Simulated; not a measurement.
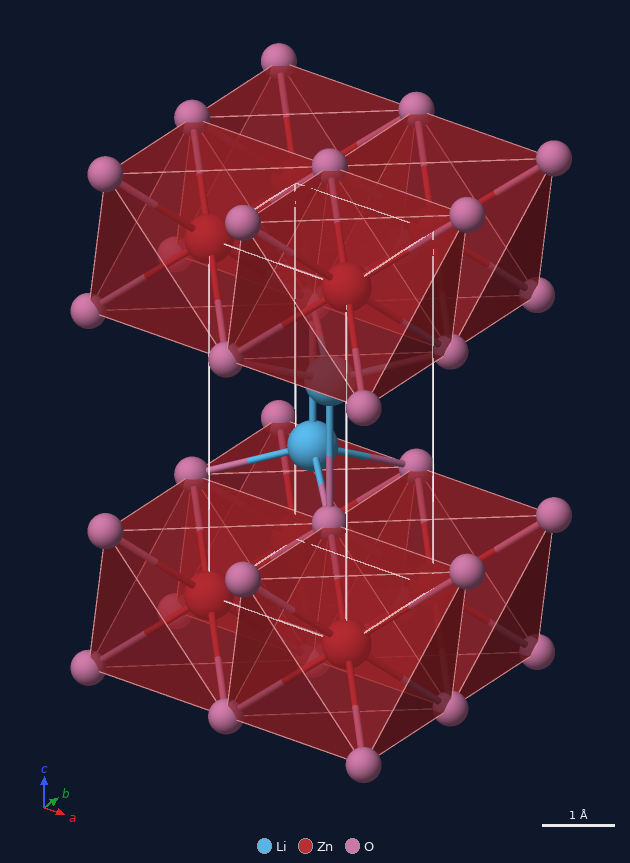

Drawn in the polyhedral manner and seen slightly off an axis. The frame is the conventional unit cell; atoms at its boundary are shown with their periodic copies. Some neighbours outside the box are added.

Li$_{2}$ZnO$_{2}$, CaAl₂Si₂ type, space group P-3m1 (No. 164), a = 3.160 Å, b = 3.160 Å, c = 5.178 Å, α = 90.00°, β = 90.00°, γ = 120.00°. It goes back to a structure type filled with these elements by a generator (whether the compound takes this form wasn't checked). Earlier steps of the study, as a rule a relaxation of our own, may have changed the cell and positions, so they can lie some per cent off the listed ones. It went into a calculation with the program.

This one geometry was computed with an electronic-structure code (DFT, plane waves, PAW) at three levels of theory: r2SCAN, HSE06 and PBE.

**Which level gives the highest pressure at this volume, and what does that say about its equilibrium volume?**

Highest: PBE (0.0 GPa), which points to the largest equilibrium volume. Lowest, with the smallest volume: r2SCAN (-5.1 GPa) and HSE06 (-4.9 GPa). Levels within 0.5 GPa of each other can't be told apart.

**How does the band gap change with the level of theory?**

PBE: a gap of 2.93 eV, indirect; r2SCAN: a gap of 3.54 eV, indirect; HSE06: a gap of 4.66 eV, indirect.

**Collect the results in a table.**

| level | cutoff (eV) | k-mesh of the run's cell | gap (eV) | pressure (GPa) |
| --- | --- | --- | --- | --- |
| r2SCAN | 500 | 12×12×6 | 3.54 | -5.1 |
| HSE06 | 420 | 6×6×4 | 4.66 | -4.9 |
| PBE | 420 | 12×12×6 | 2.93 | 0.0 |

Gaps are taken on the k-mesh, the band path or extra points of each run.

Wall times with 5 atoms in the input: PBE single point, 35 s; r2SCAN single point, 43 s; HSE06 single point, 3.7 min. They ran on one thread of Intel Xeon 6975P-C (Granite Rapids). Launch command: `dft run input.yaml --threads 1 --pin off --max-ram 2560MiB --backend cpu --events-out ev --progress --plain --runs-dir out`. The times give a sense of scale, and aren't a controlled comparison. The hosts were shared with other jobs. The program was a development build.
